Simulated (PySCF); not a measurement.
# Geometry relaxation, with input and output: C$_{3}$H$_{6}$S$_{3}$

The run: geometry relaxation of C$_{3}$H$_{6}$S$_{3}$, SMILES C1SCSCS1. Method and program: PBE0-D3(BJ)/def2-SVP geometry optimisation from the GFN2-xTB point and Hessian, gas phase (PySCF 2.14.0).

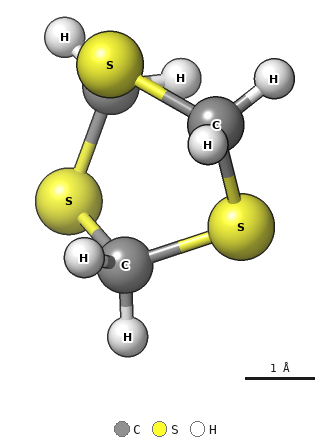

**Figure 1.** The input geometry (ball-and-stick view, seen at a tilt).

Input file
```
{"job": {"xc": "PBE0", "basis": "def2-SVP", "kind": "refine"}, "charge": 0, "multiplicity": 1}
C     -1.182493    -1.067888     0.076546
S      0.236482    -1.374991    -1.000536
C      1.541629    -0.604332     0.016759
S      1.003427     0.843577     0.989719
C     -0.231141     1.510676    -0.149997
S     -1.832227     0.634152    -0.063906
H     -0.888492    -1.253856     1.108480
H     -1.983328    -1.736324    -0.225539
H      1.920054    -1.331342     0.733844
H      2.331283    -0.306448    -0.671498
H     -0.422394     2.542391     0.130041
H      0.156322     1.448138    -1.165839
```

The first line tells a small driver script what to run in PySCF; the rest is the geometry in Å.

Command:
```bash
OMP_NUM_THREADS=1 python <driver script> task.json out
```

The program's output
```
step      E/eV     max force
  0    -35687.34189   0.7936
  1    -35687.36998   0.1940
  2    -35687.37158   0.0120
```

Trajectory as extended XYZ (Å, eV, eV/Å), 3 frames, from step=0 to step=2
```
12
Properties=species:S:1:pos:R:3:forces:R:3 step=0 energy=-35687.34189
C    -1.1825   -1.0679    0.0765    0.3100   0.6590  -0.3130
S     0.2365   -1.3750   -1.0005    0.0780  -0.0750  -0.0730
C     1.5416   -0.6043    0.0168   -0.6620   0.2450  -0.0140
S     1.0034    0.8436    0.9897    0.1040   0.0090   0.0750
C    -0.2311    1.5107   -0.1500   -0.2000  -0.7000   0.3160
S    -1.8322    0.6342   -0.0639   -0.0010  -0.0010   0.0000
H    -0.8885   -1.2539    1.1085    0.0070  -0.1770   0.3530
H    -1.9833   -1.7363   -0.2255   -0.3040  -0.3070  -0.0500
H     1.9201   -1.3313    0.7338    0.2580  -0.1630   0.2780
H     2.3313   -0.3064   -0.6715    0.3110  -0.0480  -0.2650
H    -0.4224    2.5424    0.1300   -0.0330   0.4310   0.0410
H     0.1563    1.4481   -1.1658    0.1330   0.1250  -0.3480
12
Properties=species:S:1:pos:R:3:forces:R:3 step=1 energy=-35687.36998
C    -1.1856   -1.0580    0.0686   -0.0480  -0.1610   0.0970
S     0.2451   -1.4024   -0.9818   -0.0390   0.0500   0.0210
C     1.5402   -0.6032    0.0169    0.1640  -0.0620   0.0040
S     1.0281    0.8583    0.9732   -0.0600  -0.0130  -0.0230
C    -0.2396    1.5046   -0.1421    0.0680   0.1530  -0.0930
S    -1.8322    0.6344   -0.0635    0.0080  -0.0020   0.0000
H    -0.9276   -1.2841    1.1173   -0.0220   0.0260  -0.0940
H    -1.9942   -1.7371   -0.2447    0.0580   0.0530   0.0170
H     1.9561   -1.3050    0.7609   -0.0400   0.0480  -0.0700
H     2.3411   -0.3475   -0.6986   -0.0640  -0.0100   0.0670
H    -0.4295    2.5503    0.1471    0.0100  -0.0780  -0.0150
H     0.1472    1.4936   -1.1752   -0.0360  -0.0050   0.0900
12
Properties=species:S:1:pos:R:3:forces:R:3 step=2 energy=-35687.37158
C    -1.1855   -1.0621    0.0723   -0.0030   0.0030   0.0060
S     0.2426   -1.3957   -0.9836    0.0060  -0.0090  -0.0030
C     1.5418   -0.6040    0.0170   -0.0030   0.0020  -0.0010
S     1.0225    0.8557    0.9738    0.0100   0.0030   0.0030
C    -0.2372    1.5079   -0.1457   -0.0020   0.0000  -0.0060
S    -1.8306    0.6337   -0.0629   -0.0060   0.0020   0.0000
H    -0.9260   -1.2856    1.1180   -0.0030   0.0000  -0.0060
H    -1.9931   -1.7384   -0.2421    0.0090   0.0080   0.0000
H     1.9527   -1.3082    0.7573   -0.0020   0.0050  -0.0010
H     2.3417   -0.3446   -0.6942   -0.0050  -0.0030   0.0020
H    -0.4283    2.5508    0.1446    0.0020  -0.0110   0.0000
H     0.1484    1.4942   -1.1763   -0.0020   0.0010   0.0060
```

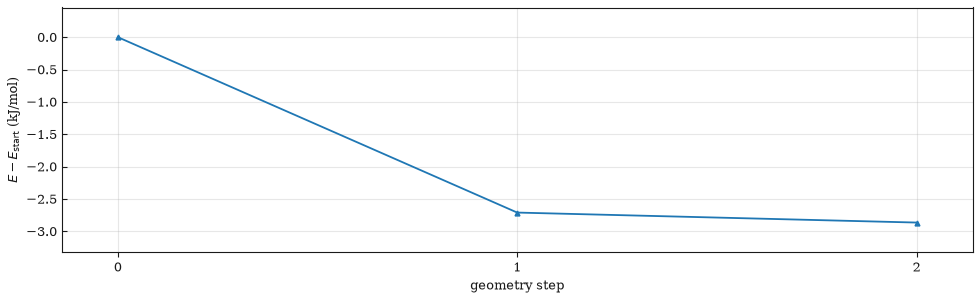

**Figure 2.** Progress of the relaxation, step by step (steps are counted from 0).

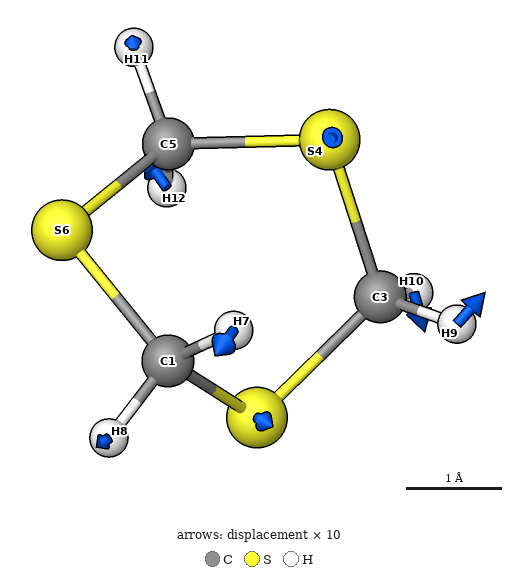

**Figure 3.** The starting structure with the displacements as blue arrows, magnified 10 times (ball-and-stick view, seen at a tilt). The two geometries are laid on each other by the best rigid fit. After 2 geometry steps the energy has fallen by 2.86 kJ/mol. The largest force component goes from 0.7 to 0.011 eV/Å. The atom that moves furthest after the best rigid fit is H7 (0.050 Å). By element the largest moves are H 0.050 Å, S 0.028 Å, C 0.008 Å. Among the contacts that change: C1–H7 1.089 → 1.100 Å, C1–S6 1.827 → 1.819 Å. Among the angles that change: H7–C1–H8 110.9° → 108.7°, H9–C3–H10 110.3° → 108.3°. (Atoms are counted from 1 in the order of the input.)

Results in brief

```tsv
quantity	value
outcome	converged
total energy	−1311.486727 hartree
hardware	1 CPU thread, shared host
wall time	49 s
peak memory	0.58 GiB
```

Hardware: one thread of Intel Xeon Platinum 8488C. The machine was shared with other jobs.
